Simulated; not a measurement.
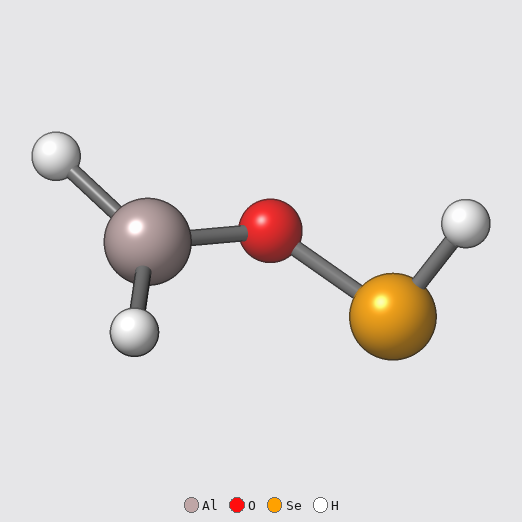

The geometry was computed by an optimisation with PBE-D4/def2-SVP. No frequency run is at hand to confirm it as a minimum. Properties computed with RKS PBE-D4/def2-SVP.

Estimate the dipole moment.

1.01 D.

Timing: the run behind this (6 atoms in its input) took 35 s of wall time on 2 threads of Arm Neoverse V1. The host was shared, and the program was a development build.
